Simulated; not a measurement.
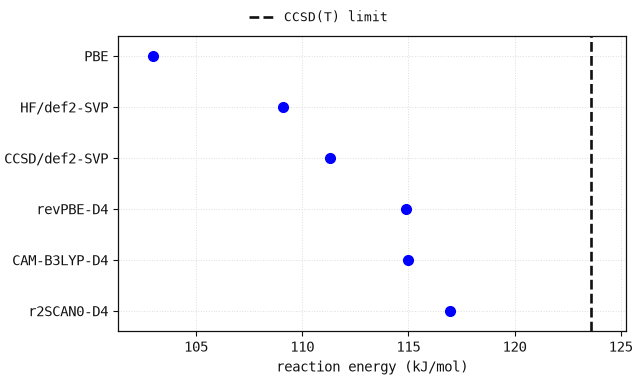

Electronic reaction energy of C₃H₉GaS₂ (C[CH](C)[Ga]([SH])[SH]) + MgClF ([F][Mg][Cl]) → GaH₂S₂F ([F][Ga]([SH])[SH]) + C₃H₇ClMg (C[CH](C)[Mg][Cl]) (SMILES in brackets) at several levels (functionals in def2-TZVPP unless a basis is named), isolated molecules at PBE0-D4 triple-zeta geometries, minima by their frequencies, no zero-point or thermal terms. The line is frozen-core CCSD(T) at the basis limit (MP2 extrapolated from triple and quadruple zeta, plus CCSD(T) less MP2 in a smaller set). No dispersion term is added to PBE. The distance of HF/def2-SVP and CCSD/def2-SVP to the limit includes basis error. The limit lies 10.7 kJ/mol from CCSD(T)/def2-TZVPP, so the line itself is uncertain by a part of that.

What do zero-point energy and temperature add?

Zero-point change −3.0 kJ/mol; at 298.15 K and 1 bar the CCSD(T) limit plus thermal terms gives an enthalpy of reaction of 120.1 and a free energy of 115.0 kJ/mol (harmonic PBE0-D4 modes, ideal gas).

What range do the values span, the line included?

From 103.0 kJ/mol (PBE) to 123.6 kJ/mol (CCSD(T) limit).

Caveats: no scalar relativity up to krypton; outer-core shells are correlated without core-valence functions, which makes the correlated values less sure; one conformer of each flexible molecule.
